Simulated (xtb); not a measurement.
## Frequency calculation, with input and output: CH₃BrGe

CH₃BrGe, computed with GFN2-xTB (xtb 6.7.1 later snapshot).

The geometry was optimised with GFN2-xTB.

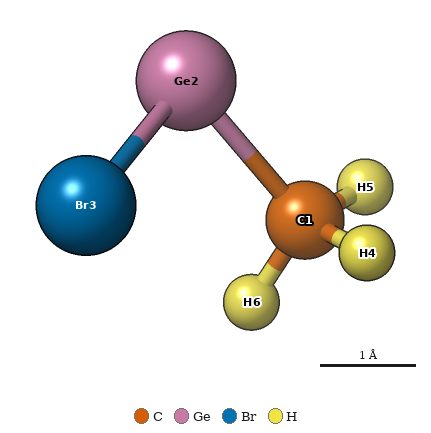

The input geometry (ball-and-stick view, seen at a tilt; atoms are numbered from 1 in the order of the input). Sticks mark near contacts.

### Input file (mol.xyz)
```
6
CH3BrGe
C     -0.42507     0.39846    -0.27700
Ge     0.18434    -0.38208     1.50343
Br     1.89710    -1.71992     0.59745
H      0.38691     0.94736    -0.75910
H     -1.26364     1.08347    -0.14738
H     -0.73743    -0.39129    -0.96370
```

Command:
```bash
xtb mol.xyz --hess --raman --ptb > xtb.out
```

### What the program printed
```
* xtb version 6.7.1
   ID    Z sym.   atoms
    1    6 C      1
    2   32 Ge     2
    3   35 Br     3
    4    1 H      4-6

           -------------------------------------------------
          |                Calculation Setup                |
           -------------------------------------------------

          program call               : xtb mol.xyz --hess --raman --ptb
          coordinate file            : mol.xyz
          omp threads                :                     1

           -------------------------------------------------
          |                 G F N 2 - x T B                 |
           -------------------------------------------------

      * Hamiltonian:
        H0-scaling (s, p, d)           1.850000    2.230000    2.230000
        zeta-weighting                 0.500000
      * Dispersion:
        s8                             2.700000
        a1                             0.520000
        a2                             5.000000
        s9                             5.000000
      * Repulsion:
        kExp                           1.500000    1.000000
        rExp                           1.000000
      * Coulomb:
        alpha                          2.000000
        third order                    shell-resolved
        anisotropic                    true
        a3                             3.000000
        a5                             4.000000
        cn-shift                       1.200000
        cn-exp                         4.000000
        max-rad                        5.000000

          ...................................................
          :                      SETUP                      :
          :.................................................:
          :  # basis functions                  27          :
          :  # atomic orbitals                  25          :
          :  # shells                           11          :
          :  # electrons                        18          :
          :  max. iterations                   250          :
          :  Hamiltonian                  GFN2-xTB          :
          :  restarted?                      false          :
          :  GBSA solvation                  false          :
          :  PC potential                    false          :
          :  electronic temp.          300.0000000     K    :
          :  accuracy                    1.0000000          :
          :  -> integral cutoff          0.2500000E+02      :
          :  -> integral neglect         0.1000000E-07      :
          :  -> SCF convergence          0.1000000E-05 Eh   :
          :  -> wf. convergence          0.1000000E-03 e    :
          :  Broyden damping             0.4000000          :
          :  net charge                          0          :
          :  unpaired electrons                  0          :
          ...................................................

 iter      E             dE          RMSdq      gap      omega  full diag
   1     -9.4929165 -0.949292E+01  0.186E+01    1.35       0.0  T
   2     -9.4871269  0.578956E-02  0.115E+01    4.33       1.0  T
   3     -9.7831757 -0.296049E+00  0.910E+00    2.42       1.0  T
   4     -9.6334316  0.149744E+00  0.924E+00    1.72       1.0  T
   5     -9.7971783 -0.163747E+00  0.244E+00    2.72       1.0  T
   6     -9.7992358 -0.205754E-02  0.826E-01    2.89       1.0  T
   7     -9.7981364  0.109937E-02  0.840E-01    2.80       1.0  T
   8     -9.7998156 -0.167916E-02  0.431E-01    2.90       1.0  T
   9     -9.7998594 -0.437777E-04  0.132E-01    2.90       1.0  T
  10     -9.7998880 -0.286693E-04  0.564E-02    2.92       1.0  T
  11     -9.7998934 -0.530606E-05  0.138E-02    2.92       3.0  T
  12     -9.7998940 -0.666680E-06  0.352E-03    2.92      11.6  T
  13     -9.7998940 -0.114770E-07  0.118E-03    2.92      34.5  T
  14     -9.7998940 -0.230977E-08  0.101E-03    2.92      40.4  T
  15     -9.7998940 -0.553795E-09  0.254E-04    2.92     160.5  T
  16     -9.7998940  0.136994E-09  0.225E-04    2.92     181.7  T

   *** convergence criteria satisfied after 16 iterations ***

         #    Occupation            Energy/Eh            Energy/eV
      -------------------------------------------------------------
         1        2.0000           -0.8213187             -22.3492
       ...           ...                  ...                  ...
         3        2.0000           -0.5767559             -15.6943
         4        2.0000           -0.4792856             -13.0420
         5        2.0000           -0.4769453             -12.9783
         6        2.0000           -0.4321095             -11.7583
         7        2.0000           -0.4152436             -11.2994
         8        2.0000           -0.4139228             -11.2634
         9        2.0000           -0.3865667             -10.5190 (HOMO)
        10                         -0.2793792              -7.6023 (LUMO)
        11                         -0.1806806              -4.9166
        12                         -0.1367420              -3.7209
        13                          0.0080147               0.2181
        14                          0.0219350               0.5969
       ...                                ...                  ...
        25                          1.1404624              31.0336
      -------------------------------------------------------------
                  HL-Gap            0.1071875 Eh            2.9167 eV
             Fermi-level           -0.3329729 Eh           -9.0607 eV

 SCC (total)                   0 d,  0 h,  0 min,  0.003 sec
 SCC setup                      ...        0 min,  0.000 sec (  1.707%)
 Dispersion                     ...        0 min,  0.000 sec (  0.682%)
 classical contributions        ...        0 min,  0.000 sec (  0.141%)
 integral evaluation            ...        0 min,  0.000 sec ( 13.317%)
 iterations                     ...        0 min,  0.002 sec ( 64.947%)
 molecular gradient             ...        0 min,  0.001 sec ( 17.825%)
 printout                       ...        0 min,  0.000 sec (  1.121%)

         :::::::::::::::::::::::::::::::::::::::::::::::::::::
         ::                     SUMMARY                     ::
         :::::::::::::::::::::::::::::::::::::::::::::::::::::
         :: total energy              -9.743356529427 Eh    ::
         :: gradient norm              0.000039861336 Eh/a0 ::
         :: HOMO-LUMO gap              2.916721094138 eV    ::
         ::.................................................::
         :: SCC energy                -9.799893772823 Eh    ::
         :: -> isotropic ES           -0.006445694367 Eh    ::
         :: -> anisotropic ES          0.001256565264 Eh    ::
         :: -> anisotropic XC         -0.009709848233 Eh    ::
         :: -> dispersion             -0.003360593449 Eh    ::
         :: repulsion energy           0.056537243396 Eh    ::
         :: add. restraining           0.000000000000 Eh    ::
         :: total charge               0.000000000000 e     ::
         :::::::::::::::::::::::::::::::::::::::::::::::::::::

           -------------------------------------------------
          |                Numerical Hessian                |
           -------------------------------------------------
step length          :   0.00500
SCC accuracy         :   0.30000
Hessian scale factor :   1.00000
frozen atoms in %    :   0.00000    0
RMS gradient         :   0.00004
estimated CPU  time      0.00 min
Hessian matrix computed using GFN2-xTB.

           -------------------------------------------------
          |                      P T B                      |
           -------------------------------------------------

                              @@@ @

Calculating vibrational intensities using PTB ...
estimated CPU  time      0.01 min
... done.

writing file <hessian>, containing the non-mass-weighted Hessian matrix in atomic units (Eₕ/Bohr²).

 projected vibrational frequencies (cm⁻¹)
eigval :       -0.00    -0.00    -0.00     0.00     0.00     0.00
eigval :       94.53   162.92   271.92   518.51   579.21   686.75
eigval :     1286.95  1446.80  1454.48  2957.12  2961.68  2978.67
           -------------------------------------------------
          |                Property Printout                |
           -------------------------------------------------

    * Orbital Energies and Occupations

         #    Occupation            Energy/Eh            Energy/eV
      -------------------------------------------------------------
         1        2.0000           -0.8213173             -22.3492
         2        2.0000           -0.6464913             -17.5919
         3        2.0000           -0.5767565             -15.6943
         4        2.0000           -0.4792862             -13.0420
         5        2.0000           -0.4769458             -12.9784
         6        2.0000           -0.4321091             -11.7583
         7        2.0000           -0.4152428             -11.2993
         8        2.0000           -0.4139214             -11.2634
         9        2.0000           -0.3865670             -10.5190 (HOMO)
        10                         -0.2793804              -7.6023 (LUMO)
        11                         -0.1806816              -4.9166
        12                         -0.1367433              -3.7210
        13                          0.0080137               0.2181
        14                          0.0219333               0.5968
        15                          0.0430777               1.1722
        16                          0.0566214               1.5407
        17                          0.0617789               1.6811
        18                          0.0816150               2.2209
        19                          0.1222569               3.3268
        20                          0.1493035               4.0628
       ...                                ...                  ...
        25                          1.1404610              31.0335
      -------------------------------------------------------------
                  HL-Gap            0.1071865 Eh            2.9167 eV
             Fermi-level           -0.3329737 Eh           -9.0607 eV

     #   Z          covCN         q      C6AA      α(0)
     1   6          3.645    -0.197    24.779     7.155
     2  32          1.707     0.311   248.789    32.977
Molecule has the following symmetry elements: (sigma)
It seems to be the Cs point group
     3  35          0.837    -0.242   191.568    22.315
     4   1          0.924     0.051     2.313     2.378
     5   1          0.924     0.027     2.636     2.539
     6   1          0.924     0.051     2.308     2.376

 Mol. C6AA /au·bohr⁶  :       1513.608770
 Mol. C8AA /au·bohr⁸  :      91062.680107
 Mol. α(0) /au        :         69.740022

Wiberg/Mayer (AO) data.
largest (>0.10) Wiberg bond orders for each atom

 ---------------------------------------------------------------------------
     #   Z sym  total        # sym  WBO       # sym  WBO       # sym  WBO
 ---------------------------------------------------------------------------
     1   6      3.951 --     2      1.084     5      0.962     6      0.945
                             4      0.944
     2  32      2.470 --     3      1.252     1      1.084
     3  35      1.275 --     2      1.252
     4   1      0.997 --     1      0.944
     5   1      0.999 --     1      0.962
     6   1      0.997 --     1      0.945
 ---------------------------------------------------------------------------

Topologies differ in total number of bonds
Writing topology from bond orders to xtbtopo.mol

molecular dipole:
                 x           y           z       tot (Debye)
 q only:       -0.699       0.522       0.541
   full:       -1.731       1.367       0.816       5.977
molecular quadrupole (traceless):
                xx          xy          yy          xz          yz          zz
 q only:       -3.034       4.279      -1.957      -0.992       0.378       4.990
  q+dip:       -7.324      11.680      -3.952      -0.963       0.064      11.276
   full:       -6.549      13.320      -2.713      -0.768       0.579       9.263

           -------------------------------------------------
          |               Frequency Printout                |
           -------------------------------------------------
 projected vibrational frequencies (cm⁻¹)
eigval :       -0.00    -0.00    -0.00     0.00     0.00     0.00
eigval :       94.53   162.92   271.92   518.51   579.21   686.75
eigval :     1286.95  1446.80  1454.48  2957.12  2961.68  2978.67
 reduced masses (amu)
    1:      3.86    2:     22.83    3:     51.50    4:     17.65    5:     15.58    6:      8.86
    7:      1.03    8:      3.50    9:     40.07   10:      4.70   11:      1.15   12:      1.22
   13:      1.19   14:      1.06   15:      1.07   16:      1.09   17:      1.06   18:      1.07
 IR intensities (km·mol⁻¹)
    1:      0.24    2:      0.41    3:      0.08    4:      0.01    5:      0.11    6:      0.14
    7:      0.12    8:      3.07    9:     56.98   10:     86.78   11:      0.08   12:     20.40
   13:     13.75   14:      4.31   15:     11.59   16:      0.36   17:      3.76   18:      8.45
 Raman intensities (Ä⁴*amu⁻¹)
    1:      2.91    2:      1.64    3:      0.44    4:      0.15    5:      1.06    6:      0.78
    7:      0.02    8:      5.97    9:     19.32   10:     38.84   11:      0.30   12:      0.23
   13:     10.03   14:      8.07   15:      9.23   16:     45.15   17:    203.75   18:    209.61
 output can be read by thermo (or use thermo option).
 writing <g98.out> molden fake output.
 recommended (thermochemical) frequency scaling factor: 1.0
           -------------------------------------------------
          |             Thermodynamic Functions             |
           -------------------------------------------------

cs  symmetry found (for desy threshold:  0.10E+00) used in thermo

          ...................................................
          :                      SETUP                      :
          :.................................................:
          :  # frequencies                          12      :
          :  # imaginary freq.                       0      :
          :  linear?                             false      :
          :  only rotor calc.                    false      :
          :  symmetry                               cs      :
          :  rotational number                       1      :
          :  scaling factor                  1.0000000      :
          :  rotor cutoff                   50.0000000 cm⁻¹ :
          :  imag. cutoff                  -20.0000000 cm⁻¹ :
          :.................................................:

    mode    ω/cm⁻¹     T·S(HO)/kcal·mol⁻¹    T·S(FR)/kcal·mol⁻¹   T·S(vib)
   ------------------------------------------------------------------------
       1     94.53    -1.06265 ( 92.74%)    -0.86762 (  7.26%)    -1.04849
       2    162.92    -0.75002 ( 99.12%)    -0.70646 (  0.88%)    -0.74963
       3    271.92    -0.47226 ( 99.89%)    -0.55478 (  0.11%)    -0.47236
   ------------------------------------------------------------------------

   temp. (K)  partition function   enthalpy   heat capacity  entropy
                                   cal/mol     cal/K/mol   cal/K/mol   J/K/mol
 298.15  VIB   8.29                 1472.946      8.961      9.096
         ROT  0.154E+06              888.727      2.981     26.719
         INT  0.128E+07             2361.673     11.942     35.815
         TR   0.664E+26             1481.212      4.968     41.257
         TOT                        3842.8853    16.9097    77.0712   322.4661

       T/K    H(0)-H(T)+PV         H(T)/Eh          T*S/Eh         G(T)/Eh
   ------------------------------------------------------------------------
    298.15    0.612403E-02    0.412067E-01    0.366190E-01    0.458772E-02
   ------------------------------------------------------------------------

         :::::::::::::::::::::::::::::::::::::::::::::::::::::
         ::                  THERMODYNAMIC                  ::
         :::::::::::::::::::::::::::::::::::::::::::::::::::::
         :: total free energy          -9.738768812458 Eh   ::
         ::.................................................::
         :: total energy               -9.743356529643 Eh   ::
         :: zero point energy           0.035082721081 Eh   ::
         :: G(RRHO) w/o ZPVE           -0.030495003895 Eh   ::
         :: G(RRHO) contrib.            0.004587717185 Eh   ::
         :::::::::::::::::::::::::::::::::::::::::::::::::::::

           -------------------------------------------------
          | TOTAL ENERGY               -9.743356529643 Eh   |
          | TOTAL ENTHALPY             -9.702149781021 Eh   |
          | TOTAL FREE ENERGY          -9.738768812458 Eh   |
          | GRADIENT NORM               0.000039930620 Eh/α |
          | HOMO-LUMO GAP               2.916694268074 eV   |
           -------------------------------------------------

------------------------------------------------------------------------
------------------------------------------------------------------------
 total:
 *  cpu-time:     0 d,  0 h,  0 min,  0.441 sec
 * ratio c/w:     1.000 speedup
 SCF:
 *  cpu-time:     0 d,  0 h,  0 min,  0.003 sec
 * ratio c/w:     1.000 speedup
 analytical hessian:
 *  cpu-time:     0 d,  0 h,  0 min,  0.432 sec
 * ratio c/w:     1.000 speedup
```

### File vibspectrum
```
$vibrational spectrum
#  mode     symmetry     wave number   IR intensity   Raman activity   Raman scatt. cross-section   selection rules
#                           (cm⁻¹)      (km*mol⁻¹)      (Å⁴*amu⁻¹)             (Å²*sr⁻¹)              IR     RAMAN
     1                      -0.00         0.00000         0.00000             0.00000E+00              -       -
     2                      -0.00         0.00000         0.00000             0.00000E+00              -       -
     3                      -0.00         0.00000         0.00000             0.00000E+00              -       -
     4                       0.00         0.00000         0.00000             0.00000E+00              -       -
     5                       0.00         0.00000         0.00000             0.00000E+00              -       -
     6                       0.00         0.00000         0.00000             0.00000E+00              -       -
     7        a             94.53         0.11975         0.01976             0.46622E-15             YES     YES
     8        a            162.92         3.07125         5.96687             0.54179E-13             YES     YES
     9        a            271.92        56.98336        19.31707             0.76540E-13             YES     YES
    10        a            518.51        86.78396        38.83501             0.60989E-13             YES     YES
    11        a            579.21         0.07604         0.29515             0.40056E-15             YES     YES
    12        a            686.75        20.40460         0.22715             0.24760E-15             YES     YES
    13        a           1286.95        13.74597        10.02634             0.49440E-14             YES     YES
    14        a           1446.80         4.30679         8.06731             0.34118E-14             YES     YES
    15        a           1454.48        11.59225         9.23466             0.38781E-14             YES     YES
    16        a           2957.12         0.35630        45.15460             0.65727E-14             YES     YES
    17        a           2961.68         3.76338       203.75446             0.29580E-13             YES     YES
    18        a           2978.67         8.44919       209.60677             0.30131E-13             YES     YES
$end
```

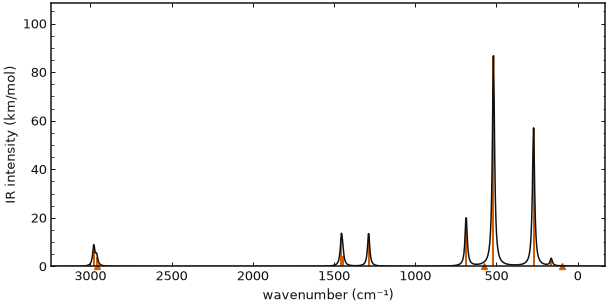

Harmonic infrared spectrum, unscaled: sticks (degenerate modes added up, dark ones marked on the axis) with a Lorentzian envelope of 16 cm⁻¹ full width, scaled to the tallest stick. 12 modes from 95 to 2979 cm⁻¹, none imaginary. The strongest line is at 519 cm⁻¹ (87 km/mol). All modes, in cm⁻¹ (km/mol): 95 (0.1), 163 (3.1), 272 (57), 519 (87), 579 (0.1), 687 (20), 1287 (13.7), 1447 (4.3), 1454 (11.6), 2957 (0.4), 2962 (3.8), 2979 (8.4).

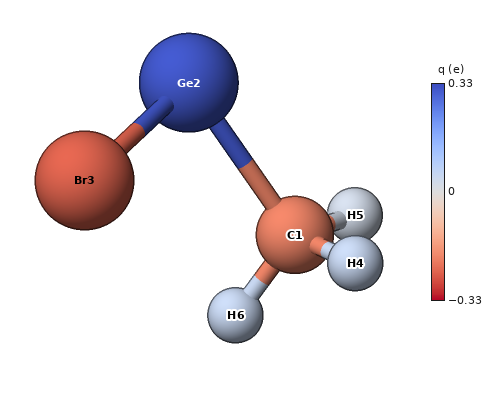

Mulliken charges, as the colour of each atom (ball-and-stick view, seen at a tilt; atoms are numbered from 1 in the order of the input). By element: C −0.20, Ge +0.31, Br −0.24 and H +0.03 to +0.05 e.

### Summary

- outcome: converged
- electrons treated: 18
- total energy: −9.743357 hartree
- dispersion energy: −0.003361 hartree
- basis functions: 27
- HOMO: −10.52 eV
- LUMO: −7.60 eV
- zero-point energy: 0.035083 hartree
- dipole moment: 5.98 D
- wavenumbers, lowest and highest: 95 and 2979 cm⁻¹
- hardware: 1 thread of Arm Neoverse V2, 24 GiB of memory available, shared host
- peak memory: 0.073 GiB
